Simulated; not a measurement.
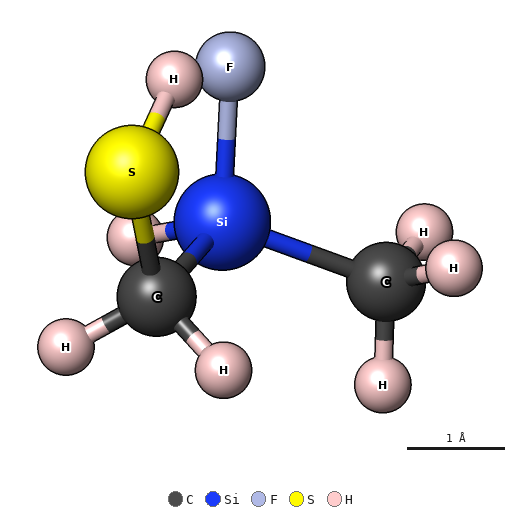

Fig. 1: The structure as given in the input (ball-and-stick view, seen at a tilt). Bond lengths as drawn: C–H 1.09 to 1.10 Å, C–S 1.82 Å, C–Si 1.87 to 1.89 Å, F–Si 1.66 Å, H–S 1.38 Å and H–Si 1.45 Å.

**Molecular dynamics of C2H7FSSi (part 1 of 5)**

System: C2H7FSSi, SMILES C[SiH](F)CS.
Method: RKS PBE0/STO-3G.

It belongs to a series of runs on one base structure; here: dynamics from the start.

**The input**
```yaml
crystal:
  periodic: [false, false, false]
  atoms:
    - { symbol: C, position_ang: [-1.412772, -0.892141, 0.632871] }
    - { symbol: Si, position_ang: [0.189539, 0.065232, 0.657696] }
    - { symbol: F, position_ang: [-0.13663, 1.678343, 0.853684] }
    - { symbol: C, position_ang: [1.119305, -0.004235, -0.982119] }
    - { symbol: S, position_ang: [1.250729, 1.67416, -1.674704] }
    - { symbol: H, position_ang: [-1.962898, -0.777541, 1.57158] }
    - { symbol: H, position_ang: [-1.215955, -1.959092, 0.49067] }
    - { symbol: H, position_ang: [-2.063914, -0.562107, -0.181778] }
    - { symbol: H, position_ang: [1.014246, -0.36278, 1.769481] }
    - { symbol: H, position_ang: [2.116594, -0.439848, -0.83245] }
    - { symbol: H, position_ang: [0.596438, -0.669707, -1.68264] }
    - { symbol: H, position_ang: [0.582218, 2.194516, -0.588192] }
basis:
  gaussian: { orbitals: STO-3G }
hamiltonian:
  xc: pbe0
md:
  timestep: 0.5
  n_steps: 343
  ensemble: nve
  temperature: 300.0
  initial_velocities: maxwell_boltzmann
  seed: 684964
scf:
  lower_state_search: "off"
```

Hardware: 1 thread of Arm Neoverse V2, 24 GiB of memory available, shared host.

Run as:
```bash
dft run input.yaml --threads 1 --pin off --max-ram 2048MiB --backend cpu --events-out ev --progress --plain --runs-dir out
```

**The program's output**
```
Engine: dft, aarch64-unknown-linux-gnu
Functional definition: PBE0
  parameter a = 0.25
  parameter kappa = 0.804
  parameter beta = 0.06672455060314922
  exchange = (1 - a)*pbe_x(kappa = kappa, mu = beta*pi^2/3) + a*exact_x
  correlation = pbe_c(beta = beta)
these checks for a lower state are left out or cut short: stability, starts, cluster_reference, orbital_swaps, neighbouring_geometries, increment
555 factors; integrals over basis functions are off by at most 1.1e-5 eV
mean field evaluation 1: about -23330.0874 eV, gradient 1.9e1 eV
mean field evaluation 2: about -23330.5600 eV, gradient 1.7e1 eV
mean field evaluation 4: about -23331.4686 eV, gradient 5.1e-1 eV
mean field evaluation 8: about -23331.4444 eV, gradient 1.8e-2 eV
mean field -23331.44438324 eV, -857.4147664631 hartree, gradient 4.4e-6 eV, S^2 0.000000; 0 other end points of the search recorded, 0 dependent functions left out
the calculation of the forces begins
reference -23331.44440138 eV, -857.4147671295 hartree; 29, 29 occupied and 11, 11 virtual orbitals, 555 factors
md step     0: t =     0.00 fs  T =   300.0 K  F+E_penalty+E_count = -23331.44438324 eV  E_kin = 0.387780 eV  conserved = -23331.05660324 eV  (12 SCF iters)
these checks for a lower state are left out or cut short: stability, starts, cluster_reference, orbital_swaps, neighbouring_geometries, increment
555 factors; integrals over basis functions are off by at most 1.1e-5 eV
mean field evaluation 16: about -23331.4648 eV, gradient 1.2e-3 eV
mean field -23331.43843553 eV, -857.4145478889 hartree, gradient 1.7e-6 eV, S^2 0.000000; 0 other end points of the search recorded, 0 dependent functions left out
the calculation of the forces begins
reference -23331.43845367 eV, -857.4145485553 hartree; 29, 29 occupied and 11, 11 virtual orbitals, 555 factors
md step     1: t =     0.50 fs  T =   295.5 K  F+E_penalty+E_count = -23331.43843553 eV  E_kin = 0.381900 eV  conserved = -23331.05653591 eV  (18 SCF iters)
[... from here on the SCF iterations and repeated set-up lines of each step are left out, up to the last step ...]
md step     2: t =     1.00 fs  T =   282.8 K  F+E_penalty+E_count = -23331.42187061 eV  E_kin = 0.365520 eV  conserved = -23331.05635034 eV  (18 SCF iters)
md step     3: t =     1.50 fs  T =   264.2 K  F+E_penalty+E_count = -23331.39761702 eV  E_kin = 0.341515 eV  conserved = -23331.05610207 eV  (18 SCF iters)
md step     4: t =     2.00 fs  T =   242.7 K  F+E_penalty+E_count = -23331.36959311 eV  E_kin = 0.313734 eV  conserved = -23331.05585883 eV  (18 SCF iters)
md step     5: t =     2.50 fs  T =   221.2 K  F+E_penalty+E_count = -23331.34164193 eV  E_kin = 0.285962 eV  conserved = -23331.05567980 eV  (18 SCF iters)
md step     6: t =     3.00 fs  T =   201.9 K  F+E_penalty+E_count = -23331.31659870 eV  E_kin = 0.260999 eV  conserved = -23331.05559933 eV  (18 SCF iters)
md step     7: t =     3.50 fs  T =   185.8 K  F+E_penalty+E_count = -23331.29574683 eV  E_kin = 0.240128 eV  conserved = -23331.05561897 eV  (18 SCF iters)
md step     8: t =     4.00 fs  T =   172.6 K  F+E_penalty+E_count = -23331.27879696 eV  E_kin = 0.223089 eV  conserved = -23331.05570794 eV  (18 SCF iters)
md step     9: t =     4.50 fs  T =   161.4 K  F+E_penalty+E_count = -23331.26438041 eV  E_kin = 0.208568 eV  conserved = -23331.05581191 eV  (18 SCF iters)
md step    10: t =     5.00 fs  T =   150.9 K  F+E_penalty+E_count = -23331.25090195 eV  E_kin = 0.195030 eV  conserved = -23331.05587184 eV  (18 SCF iters)
md step    11: t =     5.50 fs  T =   140.5 K  F+E_penalty+E_count = -23331.23746111 eV  E_kin = 0.181615 eV  conserved = -23331.05584633 eV  (18 SCF iters)
md step    12: t =     6.00 fs  T =   130.6 K  F+E_penalty+E_count = -23331.22448581 eV  E_kin = 0.168753 eV  conserved = -23331.05573247 eV  (18 SCF iters)
md step    13: t =     6.50 fs  T =   122.4 K  F+E_penalty+E_count = -23331.21376623 eV  E_kin = 0.158194 eV  conserved = -23331.05557210 eV  (13 SCF iters)
md step    14: t =     7.00 fs  T =   117.9 K  F+E_penalty+E_count = -23331.20779328 eV  E_kin = 0.152355 eV  conserved = -23331.05543810 eV  (13 SCF iters)
md step    15: t =     7.50 fs  T =   118.5 K  F+E_penalty+E_count = -23331.20863302 eV  E_kin = 0.153233 eV  conserved = -23331.05540014 eV  (13 SCF iters)
md step    16: t =     8.00 fs  T =   124.8 K  F+E_penalty+E_count = -23331.21685890 eV  E_kin = 0.161370 eV  conserved = -23331.05548866 eV  (13 SCF iters)
md step    17: t =     8.50 fs  T =   135.7 K  F+E_penalty+E_count = -23331.23108544 eV  E_kin = 0.175406 eV  conserved = -23331.05567947 eV  (13 SCF iters)
md step    18: t =     9.00 fs  T =   148.9 K  F+E_penalty+E_count = -23331.24833640 eV  E_kin = 0.192428 eV  conserved = -23331.05590819 eV  (12 SCF iters)
md step    19: t =     9.50 fs  T =   161.6 K  F+E_penalty+E_count = -23331.26503440 eV  E_kin = 0.208931 eV  conserved = -23331.05610302 eV  (12 SCF iters)
md step    20: t =    10.00 fs  T =   171.7 K  F+E_penalty+E_count = -23331.27811755 eV  E_kin = 0.221903 eV  conserved = -23331.05621462 eV  (18 SCF iters)
md step    21: t =    10.50 fs  T =   177.6 K  F+E_penalty+E_count = -23331.28582270 eV  E_kin = 0.229594 eV  conserved = -23331.05622882 eV  (18 SCF iters)
md step    22: t =    11.00 fs  T =   179.3 K  F+E_penalty+E_count = -23331.28792433 eV  E_kin = 0.231761 eV  conserved = -23331.05616288 eV  (18 SCF iters)
md step    23: t =    11.50 fs  T =   177.5 K  F+E_penalty+E_count = -23331.28547614 eV  E_kin = 0.229425 eV  conserved = -23331.05605121 eV  (18 SCF iters)
md step    24: t =    12.00 fs  T =   173.5 K  F+E_penalty+E_count = -23331.28025915 eV  E_kin = 0.224324 eV  conserved = -23331.05593511 eV  (18 SCF iters)
md step    25: t =    12.50 fs  T =   168.9 K  F+E_penalty+E_count = -23331.27414427 eV  E_kin = 0.218298 eV  conserved = -23331.05584628 eV  (12 SCF iters)
md step    26: t =    13.00 fs  T =   164.6 K  F+E_penalty+E_count = -23331.26856800 eV  E_kin = 0.212764 eV  conserved = -23331.05580393 eV  (12 SCF iters)
md step    27: t =    13.50 fs  T =   161.2 K  F+E_penalty+E_count = -23331.26422492 eV  E_kin = 0.208416 eV  conserved = -23331.05580901 eV  (12 SCF iters)
md step    28: t =    14.00 fs  T =   158.8 K  F+E_penalty+E_count = -23331.26104861 eV  E_kin = 0.205203 eV  conserved = -23331.05584547 eV  (12 SCF iters)
md step    29: t =    14.50 fs  T =   156.7 K  F+E_penalty+E_count = -23331.25847389 eV  E_kin = 0.202590 eV  conserved = -23331.05588385 eV  (18 SCF iters)
md step    30: t =    15.00 fs  T =   154.7 K  F+E_penalty+E_count = -23331.25590179 eV  E_kin = 0.200009 eV  conserved = -23331.05589306 eV  (18 SCF iters)
md step    31: t =    15.50 fs  T =   152.7 K  F+E_penalty+E_count = -23331.25318552 eV  E_kin = 0.197330 eV  conserved = -23331.05585510 eV  (18 SCF iters)
md step    32: t =    16.00 fs  T =   151.0 K  F+E_penalty+E_count = -23331.25090026 eV  E_kin = 0.195121 eV  conserved = -23331.05577877 eV  (18 SCF iters)
md step    33: t =    16.50 fs  T =   150.5 K  F+E_penalty+E_count = -23331.25020070 eV  E_kin = 0.194500 eV  conserved = -23331.05570032 eV  (18 SCF iters)
md step    34: t =    17.00 fs  T =   152.1 K  F+E_penalty+E_count = -23331.25226515 eV  E_kin = 0.196598 eV  conserved = -23331.05566716 eV  (18 SCF iters)
md step    35: t =    17.50 fs  T =   156.2 K  F+E_penalty+E_count = -23331.25758112 eV  E_kin = 0.201870 eV  conserved = -23331.05571067 eV  (12 SCF iters)
md step    36: t =    18.00 fs  T =   162.2 K  F+E_penalty+E_count = -23331.26547538 eV  E_kin = 0.209648 eV  conserved = -23331.05582759 eV  (12 SCF iters)
md step    37: t =    18.50 fs  T =   168.8 K  F+E_penalty+E_count = -23331.27417530 eV  E_kin = 0.218198 eV  conserved = -23331.05597745 eV  (18 SCF iters)
md step    38: t =    19.00 fs  T =   174.3 K  F+E_penalty+E_count = -23331.28140208 eV  E_kin = 0.225295 eV  conserved = -23331.05610717 eV  (18 SCF iters)
md step    39: t =    19.50 fs  T =   177.2 K  F+E_penalty+E_count = -23331.28518628 eV  E_kin = 0.229013 eV  conserved = -23331.05617325 eV  (18 SCF iters)
md step    40: t =    20.00 fs  T =   176.7 K  F+E_penalty+E_count = -23331.28454069 eV  E_kin = 0.228382 eV  conserved = -23331.05615831 eV  (18 SCF iters)
md step    41: t =    20.50 fs  T =   173.0 K  F+E_penalty+E_count = -23331.27973369 eV  E_kin = 0.223659 eV  conserved = -23331.05607430 eV  (18 SCF iters)
md step    42: t =    21.00 fs  T =   167.2 K  F+E_penalty+E_count = -23331.27210981 eV  E_kin = 0.216156 eV  conserved = -23331.05595393 eV  (12 SCF iters)
md step    43: t =    21.50 fs  T =   160.7 K  F+E_penalty+E_count = -23331.26357357 eV  E_kin = 0.207734 eV  conserved = -23331.05583934 eV  (12 SCF iters)
md step    44: t =    22.00 fs  T =   154.9 K  F+E_penalty+E_count = -23331.25592963 eV  E_kin = 0.200162 eV  conserved = -23331.05576770 eV  (12 SCF iters)
md step    45: t =    22.50 fs  T =   150.5 K  F+E_penalty+E_count = -23331.25029520 eV  E_kin = 0.194534 eV  conserved = -23331.05576083 eV  (18 SCF iters)
md step    46: t =    23.00 fs  T =   147.7 K  F+E_penalty+E_count = -23331.24675885 eV  E_kin = 0.190941 eV  conserved = -23331.05581814 eV  (18 SCF iters)
md step    47: t =    23.50 fs  T =   145.8 K  F+E_penalty+E_count = -23331.24439650 eV  E_kin = 0.188481 eV  conserved = -23331.05591570 eV  (18 SCF iters)
md step    48: t =    24.00 fs  T =   143.6 K  F+E_penalty+E_count = -23331.24165930 eV  E_kin = 0.185648 eV  conserved = -23331.05601132 eV  (18 SCF iters)
md step    49: t =    24.50 fs  T =   140.0 K  F+E_penalty+E_count = -23331.23703758 eV  E_kin = 0.180979 eV  conserved = -23331.05605895 eV  (18 SCF iters)
md step    50: t =    25.00 fs  T =   134.4 K  F+E_penalty+E_count = -23331.22978092 eV  E_kin = 0.173754 eV  conserved = -23331.05602697 eV  (18 SCF iters)
md step    51: t =    25.50 fs  T =   127.2 K  F+E_penalty+E_count = -23331.22038343 eV  E_kin = 0.164468 eV  conserved = -23331.05591523 eV  (18 SCF iters)
md step    52: t =    26.00 fs  T =   119.8 K  F+E_penalty+E_count = -23331.21057348 eV  E_kin = 0.154813 eV  conserved = -23331.05576092 eV  (18 SCF iters)
md step    53: t =    26.50 fs  T =   113.8 K  F+E_penalty+E_count = -23331.20273112 eV  E_kin = 0.147106 eV  conserved = -23331.05562522 eV  (18 SCF iters)
md step    54: t =    27.00 fs  T =   110.9 K  F+E_penalty+E_count = -23331.19894340 eV  E_kin = 0.143378 eV  conserved = -23331.05556510 eV  (12 SCF iters)
md step    55: t =    27.50 fs  T =   111.8 K  F+E_penalty+E_count = -23331.20012906 eV  E_kin = 0.144524 eV  conserved = -23331.05560531 eV  (12 SCF iters)
md step    56: t =    28.00 fs  T =   116.0 K  F+E_penalty+E_count = -23331.20565271 eV  E_kin = 0.149924 eV  conserved = -23331.05572850 eV  (12 SCF iters)
md step    57: t =    28.50 fs  T =   122.0 K  F+E_penalty+E_count = -23331.21358654 eV  E_kin = 0.157700 eV  conserved = -23331.05588616 eV  (12 SCF iters)
md step    58: t =    29.00 fs  T =   128.0 K  F+E_penalty+E_count = -23331.22145823 eV  E_kin = 0.165437 eV  conserved = -23331.05602129 eV  (12 SCF iters)
md step    59: t =    29.50 fs  T =   132.3 K  F+E_penalty+E_count = -23331.22714111 eV  E_kin = 0.171052 eV  conserved = -23331.05608940 eV  (12 SCF iters)
md step    60: t =    30.00 fs  T =   134.2 K  F+E_penalty+E_count = -23331.22955800 eV  E_kin = 0.173487 eV  conserved = -23331.05607086 eV  (12 SCF iters)
md step    61: t =    30.50 fs  T =   133.9 K  F+E_penalty+E_count = -23331.22899724 eV  E_kin = 0.173023 eV  conserved = -23331.05597404 eV  (12 SCF iters)
md step    62: t =    31.00 fs  T =   132.4 K  F+E_penalty+E_count = -23331.22698497 eV  E_kin = 0.171154 eV  conserved = -23331.05583089 eV  (12 SCF iters)
md step    63: t =    31.50 fs  T =   131.6 K  F+E_penalty+E_count = -23331.22578244 eV  E_kin = 0.170096 eV  conserved = -23331.05568662 eV  (12 SCF iters)
md step    64: t =    32.00 fs  T =   133.1 K  F+E_penalty+E_count = -23331.22767012 eV  E_kin = 0.172083 eV  conserved = -23331.05558666 eV  (12 SCF iters)
md step    65: t =    32.50 fs  T =   138.2 K  F+E_penalty+E_count = -23331.23423039 eV  E_kin = 0.178667 eV  conserved = -23331.05556311 eV  (12 SCF iters)
md step    66: t =    33.00 fs  T =   147.2 K  F+E_penalty+E_count = -23331.24584094 eV  E_kin = 0.190216 eV  conserved = -23331.05562520 eV  (12 SCF iters)
md step    67: t =    33.50 fs  T =   159.2 K  F+E_penalty+E_count = -23331.26153270 eV  E_kin = 0.205777 eV  conserved = -23331.05575536 eV  (12 SCF iters)
md step    68: t =    34.00 fs  T =   172.8 K  F+E_penalty+E_count = -23331.27926664 eV  E_kin = 0.223352 eV  conserved = -23331.05591418 eV  (18 SCF iters)
md step    69: t =    34.50 fs  T =   186.1 K  F+E_penalty+E_count = -23331.29655209 eV  E_kin = 0.240499 eV  conserved = -23331.05605324 eV  (18 SCF iters)
md step    70: t =    35.00 fs  T =   197.3 K  F+E_penalty+E_count = -23331.31120124 eV  E_kin = 0.255068 eV  conserved = -23331.05613312 eV  (18 SCF iters)
md step    71: t =    35.50 fs  T =   205.6 K  F+E_penalty+E_count = -23331.32193824 eV  E_kin = 0.265798 eV  conserved = -23331.05613996 eV  (18 SCF iters)
md step    72: t =    36.00 fs  T =   210.8 K  F+E_penalty+E_count = -23331.32861355 eV  E_kin = 0.272522 eV  conserved = -23331.05609113 eV  (18 SCF iters)
md step    73: t =    36.50 fs  T =   213.5 K  F+E_penalty+E_count = -23331.33193963 eV  E_kin = 0.275914 eV  conserved = -23331.05602589 eV  (18 SCF iters)
md step    74: t =    37.00 fs  T =   214.2 K  F+E_penalty+E_count = -23331.33289361 eV  E_kin = 0.276909 eV  conserved = -23331.05598498 eV  (18 SCF iters)
md step    75: t =    37.50 fs  T =   213.6 K  F+E_penalty+E_count = -23331.33209426 eV  E_kin = 0.276103 eV  conserved = -23331.05599096 eV  (18 SCF iters)
md step    76: t =    38.00 fs  T =   211.5 K  F+E_penalty+E_count = -23331.32945138 eV  E_kin = 0.273411 eV  conserved = -23331.05604020 eV  (18 SCF iters)
md step    77: t =    38.50 fs  T =   207.4 K  F+E_penalty+E_count = -23331.32422219 eV  E_kin = 0.268116 eV  conserved = -23331.05610574 eV  (18 SCF iters)
md step    78: t =    39.00 fs  T =   200.6 K  F+E_penalty+E_count = -23331.31542140 eV  E_kin = 0.259271 eV  conserved = -23331.05615030 eV  (18 SCF iters)
md step    79: t =    39.50 fs  T =   190.5 K  F+E_penalty+E_count = -23331.30239328 eV  E_kin = 0.246252 eV  conserved = -23331.05614139 eV  (18 SCF iters)
md step    80: t =    40.00 fs  T =   177.4 K  F+E_penalty+E_count = -23331.28531243 eV  E_kin = 0.229248 eV  conserved = -23331.05606414 eV  (13 SCF iters)
md step    81: t =    40.50 fs  T =   162.1 K  F+E_penalty+E_count = -23331.26541422 eV  E_kin = 0.209487 eV  conserved = -23331.05592757 eV  (12 SCF iters)
md step    82: t =    41.00 fs  T =   146.3 K  F+E_penalty+E_count = -23331.24485586 eV  E_kin = 0.189094 eV  conserved = -23331.05576152 eV  (12 SCF iters)
md step    83: t =    41.50 fs  T =   132.0 K  F+E_penalty+E_count = -23331.22624814 eV  E_kin = 0.170641 eV  conserved = -23331.05560741 eV  (12 SCF iters)
md step    84: t =    42.00 fs  T =   121.1 K  F+E_penalty+E_count = -23331.21201194 eV  E_kin = 0.156509 eV  conserved = -23331.05550300 eV  (12 SCF iters)
md step    85: t =    42.50 fs  T =   114.7 K  F+E_penalty+E_count = -23331.20378137 eV  E_kin = 0.148309 eV  conserved = -23331.05547210 eV  (12 SCF iters)
md step    86: t =    43.00 fs  T =   113.4 K  F+E_penalty+E_count = -23331.20204231 eV  E_kin = 0.146528 eV  conserved = -23331.05551452 eV  (12 SCF iters)
md step    87: t =    43.50 fs  T =   116.4 K  F+E_penalty+E_count = -23331.20613134 eV  E_kin = 0.150523 eV  conserved = -23331.05560825 eV  (12 SCF iters)
md step    88: t =    44.00 fs  T =   122.9 K  F+E_penalty+E_count = -23331.21458305 eV  E_kin = 0.158866 eV  conserved = -23331.05571682 eV  (12 SCF iters)
md step    89: t =    44.50 fs  T =   131.4 K  F+E_penalty+E_count = -23331.22569816 eV  E_kin = 0.169895 eV  conserved = -23331.05580279 eV  (12 SCF iters)
md step    90: t =    45.00 fs  T =   141.0 K  F+E_penalty+E_count = -23331.23811376 eV  E_kin = 0.182268 eV  conserved = -23331.05584612 eV  (18 SCF iters)
md step    91: t =    45.50 fs  T =   151.1 K  F+E_penalty+E_count = -23331.25113114 eV  E_kin = 0.195283 eV  conserved = -23331.05584789 eV  (18 SCF iters)
md step    92: t =    46.00 fs  T =   161.6 K  F+E_penalty+E_count = -23331.26468443 eV  E_kin = 0.208852 eV  conserved = -23331.05583202 eV  (18 SCF iters)
md step    93: t =    46.50 fs  T =   172.6 K  F+E_penalty+E_count = -23331.27897292 eV  E_kin = 0.223142 eV  conserved = -23331.05583116 eV  (18 SCF iters)
md step    94: t =    47.00 fs  T =   184.2 K  F+E_penalty+E_count = -23331.29395455 eV  E_kin = 0.238083 eV  conserved = -23331.05587199 eV  (18 SCF iters)
md step    95: t =    47.50 fs  T =   195.7 K  F+E_penalty+E_count = -23331.30893660 eV  E_kin = 0.252972 eV  conserved = -23331.05596431 eV  (18 SCF iters)
md step    96: t =    48.00 fs  T =   206.1 K  F+E_penalty+E_count = -23331.32244165 eV  E_kin = 0.266349 eV  conserved = -23331.05609231 eV  (18 SCF iters)
md step    97: t =    48.50 fs  T =   213.7 K  F+E_penalty+E_count = -23331.33244012 eV  E_kin = 0.276218 eV  conserved = -23331.05622230 eV  (18 SCF iters)
md step    98: t =    49.00 fs  T =   217.1 K  F+E_penalty+E_count = -23331.33689073 eV  E_kin = 0.280580 eV  conserved = -23331.05631063 eV  (18 SCF iters)
md step    99: t =    49.50 fs  T =   215.2 K  F+E_penalty+E_count = -23331.33442883 eV  E_kin = 0.278109 eV  conserved = -23331.05631988 eV  (18 SCF iters)
md step   100: t =    50.00 fs  T =   207.9 K  F+E_penalty+E_count = -23331.32493858 eV  E_kin = 0.268702 eV  conserved = -23331.05623677 eV  (18 SCF iters)
md step   101: t =    50.50 fs  T =   196.3 K  F+E_penalty+E_count = -23331.30975451 eV  E_kin = 0.253676 eV  conserved = -23331.05607850 eV  (18 SCF iters)
md step   102: t =    51.00 fs  T =   182.2 K  F+E_penalty+E_count = -23331.29139095 eV  E_kin = 0.235505 eV  conserved = -23331.05588626 eV  (18 SCF iters)
md step   103: t =    51.50 fs  T =   168.0 K  F+E_penalty+E_count = -23331.27289492 eV  E_kin = 0.217185 eV  conserved = -23331.05571027 eV  (13 SCF iters)
md step   104: t =    52.00 fs  T =   155.9 K  F+E_penalty+E_count = -23331.25705788 eV  E_kin = 0.201465 eV  conserved = -23331.05559268 eV  (12 SCF iters)
md step   105: t =    52.50 fs  T =   147.1 K  F+E_penalty+E_count = -23331.24576042 eV  E_kin = 0.190197 eV  conserved = -23331.05556301 eV  (12 SCF iters)
md step   106: t =    53.00 fs  T =   142.3 K  F+E_penalty+E_count = -23331.23959832 eV  E_kin = 0.183997 eV  conserved = -23331.05560181 eV  (12 SCF iters)
md step   107: t =    53.50 fs  T =   141.0 K  F+E_penalty+E_count = -23331.23798633 eV  E_kin = 0.182295 eV  conserved = -23331.05569122 eV  (12 SCF iters)
md step   108: t =    54.00 fs  T =   142.1 K  F+E_penalty+E_count = -23331.23953261 eV  E_kin = 0.183740 eV  conserved = -23331.05579298 eV  (12 SCF iters)
md step   109: t =    54.50 fs  T =   144.5 K  F+E_penalty+E_count = -23331.24265095 eV  E_kin = 0.186782 eV  conserved = -23331.05586913 eV  (18 SCF iters)
md step   110: t =    55.00 fs  T =   147.2 K  F+E_penalty+E_count = -23331.24615769 eV  E_kin = 0.190263 eV  conserved = -23331.05589498 eV  (18 SCF iters)
md step   111: t =    55.50 fs  T =   149.9 K  F+E_penalty+E_count = -23331.24965937 eV  E_kin = 0.193792 eV  conserved = -23331.05586738 eV  (18 SCF iters)
md step   112: t =    56.00 fs  T =   153.0 K  F+E_penalty+E_count = -23331.25358743 eV  E_kin = 0.197788 eV  conserved = -23331.05579922 eV  (12 SCF iters)
md step   113: t =    56.50 fs  T =   157.2 K  F+E_penalty+E_count = -23331.25889449 eV  E_kin = 0.203148 eV  conserved = -23331.05574640 eV  (12 SCF iters)
md step   114: t =    57.00 fs  T =   163.0 K  F+E_penalty+E_count = -23331.26638331 eV  E_kin = 0.210639 eV  conserved = -23331.05574466 eV  (12 SCF iters)
md step   115: t =    57.50 fs  T =   170.4 K  F+E_penalty+E_count = -23331.27605949 eV  E_kin = 0.220238 eV  conserved = -23331.05582169 eV  (12 SCF iters)
md step   116: t =    58.00 fs  T =   178.5 K  F+E_penalty+E_count = -23331.28670502 eV  E_kin = 0.230735 eV  conserved = -23331.05597010 eV  (12 SCF iters)
```

The PBE0/STO-3G dynamics run behind this (12 atoms in its input) took 9.3 min (wall time) on one thread of Arm Neoverse V2. The machine was shared with other jobs. The program was a development build.
